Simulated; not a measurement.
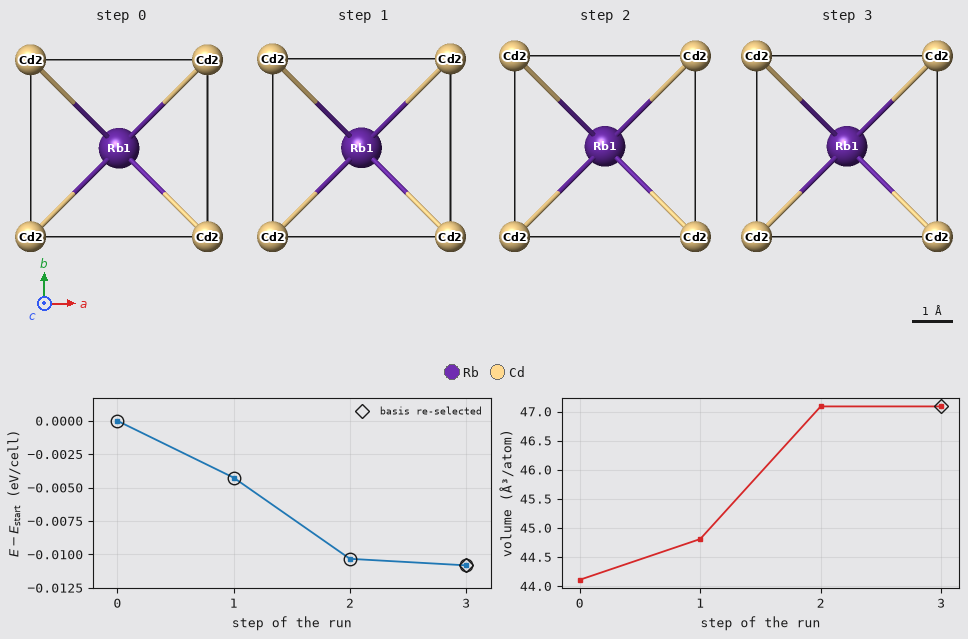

Frames of a relaxation of a crystal of RbCd (a generated structure, set up in Pm-3m), marked on the history of the run. The picture is a ball-and-stick view of the cell of the calculation, seen along the c axis.

Theory: DFT PBE, scalar-relativistic, plane waves, PAW. Settings: plane-wave cutoff 420 eV; k-point mesh 12 × 12 × 12; occupations gaussian; smearing width 0.1 eV; no spin polarisation; cell and atoms relaxed; force threshold 0.01 eV/Å; at most 80 steps.

Describe the path.

The energy falls by 10.8 meV per cell of the calculation in 2 accepted moves (3 points after the start). All forces vanish by symmetry, so only the cell relaxes. The pressure goes from 0.57 to 0.04 GPa. The SCF was repeated once at an unchanged geometry on a basis and grid sized afresh for the cell, which shifted the energy by 0.5 meV per cell of the calculation at most. The atoms keep their places relative to the cell (all moves are under 0.005 Å). The drawn cell changes as follows: a = b = c 4.452 → 4.550 Å (+2.2 %); the volume changes by +6.8 %. Near-neighbour distances that change, for instance: Rb1–Cd2 3.855 → 3.940 Å. The space group stays Pm-3m (No. 221). The run took 24 s on 1 thread of Arm Neoverse V2, with other jobs on the host, peak memory 0.42 GiB. Energy changes below include the shifts from bases selected anew. From step 0 to 1: volume +1.6 %, energy −4.3 meV per cell of the calculation. From step 1 to 2: volume +5.1 %, energy −6.1 meV per cell of the calculation. From step 2 to 3: energy −0.5 meV per cell of the calculation.

| step | E − E(0), meV/atom | pressure, GPa | volume, Å³/atom | note |
| --- | --- | --- | --- | --- |
| 0 | 0.00 | 0.57 | 44.108 |  |
| 1 | -2.13 | 0.43 | 44.809 |  |
| 2 | -5.16 | 0.04 | 47.088 |  |
| 3 | -5.41 | 0.04 | 47.088 | same geometry, new basis |
